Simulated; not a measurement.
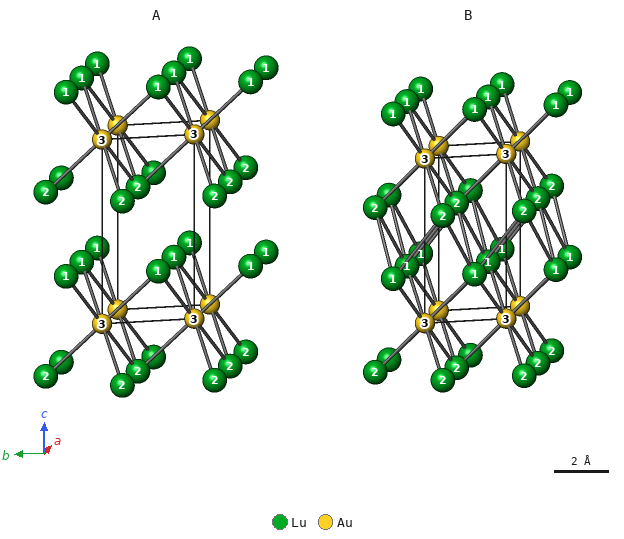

Two geometries of solid Lu$_{2}$Au (a generated structure, set up in P-3m1) (coarse preliminary run), drawn at one scale. One is the start of a relaxation, the other its converged end. The picture is a ball-and-stick view of the cell of the calculation, seen from a free direction.

All numbers below come from an electronic-structure code, DFT PBE, scalar-relativistic, plane waves, PAW. Settings: plane-wave cutoff 420 eV; k-point mesh 6 × 6 × 4; occupations gaussian; smearing width 0.1 eV; no spin polarisation; cell and atoms relaxed; force threshold 0.04 eV/Å; at most 70 steps.

Q: Which one is relaxed?

A: Structure A is the relaxed one. Over 7 accepted moves (9 points after the start) the energy falls by 2.276 eV per cell of the calculation. The largest force component goes from 1.8 to 0.0054 eV/Å. The pressure goes from 41.51 to −0.01 GPa. At 2 points the geometry stayed and the basis and grid were re-selected for the new cell (energy shift of 28.2 meV per cell of the calculation at most each time). The largest moves relative to the cell, 0.087 Å, are those of Lu1 and Lu2. Lu1 goes along −c. Au stays in place. The volume changes by +43.7 %, with a = b 3.235 → 3.666 Å (+13.3 %), c 6.180 → 6.915 Å (+11.9 %). Some distances before and after: Lu1–Lu2 3.050 → 3.568 Å, Lu1–Lu1 3.235 → 3.666 Å, Lu1–Au3 2.653 → 2.927 Å. Among the angles between lasting bonds that change: Lu1–Au3–Lu1 75.1° → 77.6°, Au3–Lu1–Au3 75.1° → 77.6°, Lu1–Au3–Lu2 104.9° → 102.4°. The space group stays P-3m1 (No. 164). Cost: 54 s on 1 thread of Arm Neoverse V2, on a shared host, peak memory 0.39 GiB.
